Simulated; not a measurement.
## Electronic structure of C₂H₄FO (SMILES [O]CCF) (doublet) in real space

```xyz
8

O    -1.1127    1.3819   -0.1007
C     0.0228    0.7039    0.2011
C     0.0211   -0.7646   -0.1509
F     0.1080   -0.9172   -1.5192
H     0.1962    0.8301    1.2882
H     0.8848    1.2157   -0.2645
H    -0.9069   -1.2348    0.1870
H     0.8790   -1.2721    0.3033
```

Geometry: PBE0-D4/def2-TZVP.

These are results of UKS PBE0-D4/def2-TZVPP, not measurements.

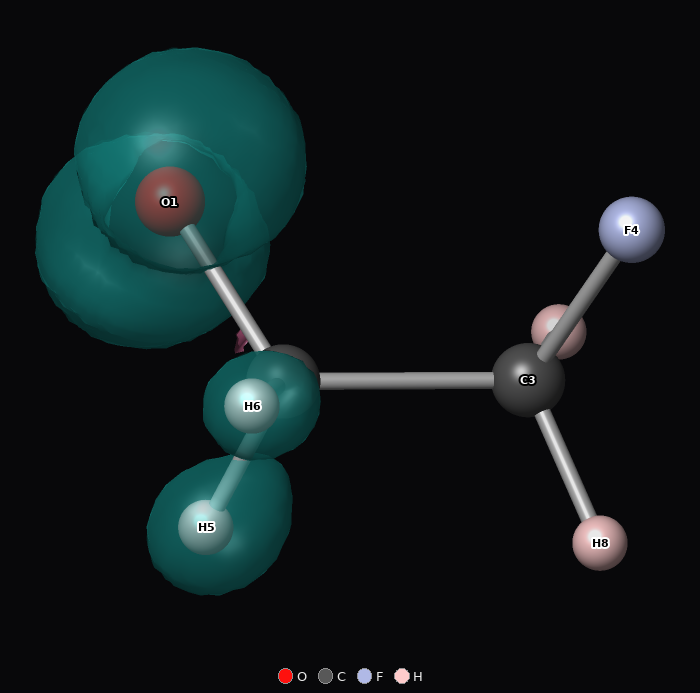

Figure 1. Isosurfaces of the spin density (α minus β) at +0.06 (teal) and −0.06 e/Å³ (pink), seen across its widest extent.

> Where is the unpaired spin?

The unpaired spin (1 electron) lies mostly on O1 (about 0.8), in electrons by Hirshfeld's partition.

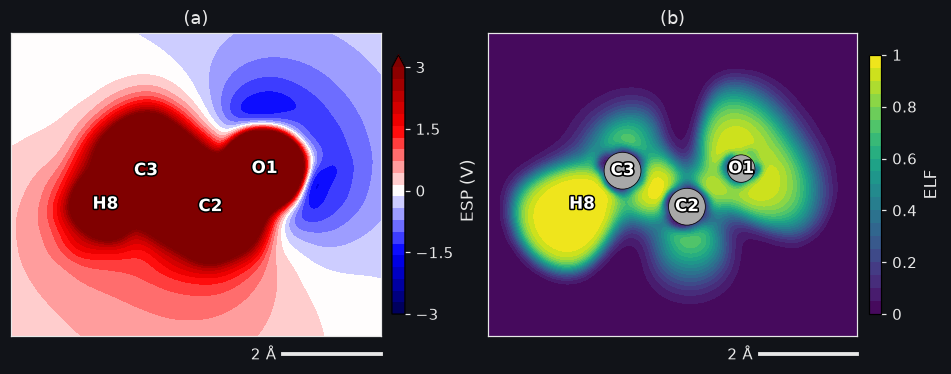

Figure 2. (a) electrostatic potential; (b) ELF on the plane of atoms O1, C2 and C3. Grey discs cover the atomic cores in the ELF map.

> What do the fields say about this system?

- Atoms in the plane: O, C and H.
- C–O (1.36 Å): the ELF peaks at about 0.85 between the atoms: a polar covalent bond.
- C–C (1.51 Å): the ELF peaks at about 1 between the atoms (a shared electron pair).
- C–H (1.10 Å): the ELF climbs to about 1 towards the hydrogen, as it does in any bond to H; a covalent bond by its length.
- The ELF also peaks beside O1, away from the bonds: non-bonding electrons, paired or unpaired.
- In this plane, outside the dense part of the molecule, the potential is most negative (−1.6 V) near O1.

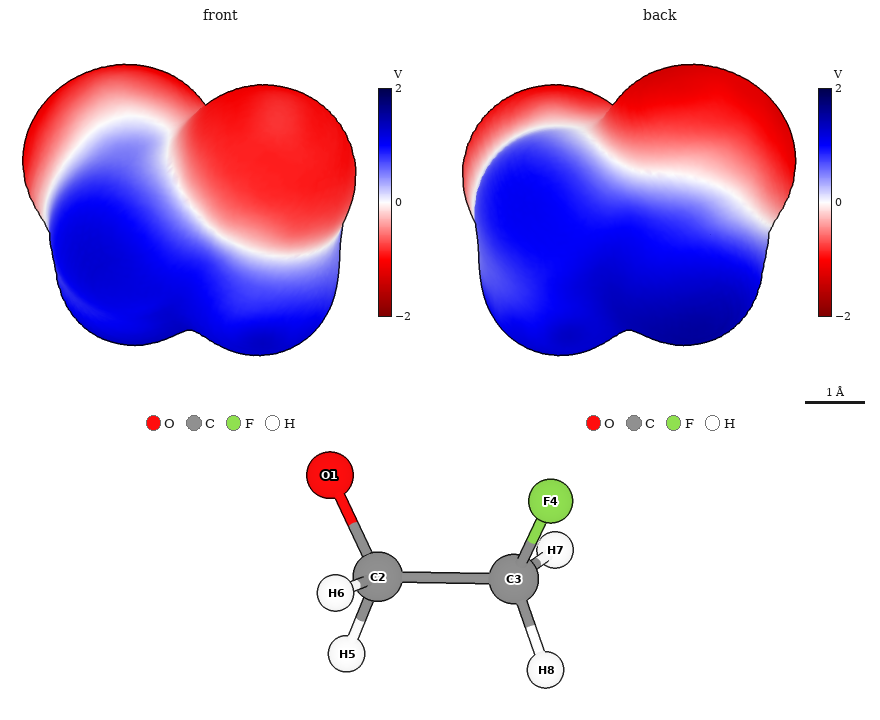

Figure 3. The molecular electrostatic potential painted on the density surface at 0.002 e/bohr³, seen from the front and from behind; the colour scale runs from red (negative) to blue (positive). The bare structure is drawn below in the same view.

> Where is the surface potential most negative and most positive?

The most negative region (about −1.2 V) lies over O1, the most positive (about +1.5 V) over H5. O1 is a likely acceptor of a hydrogen bond.

Time and hardware: a run of the PBE0-D4/def2-TZVPP single point behind this (8 atoms in its input) took 4.2 s on 4 threads (processor not recorded). The program was a development build.
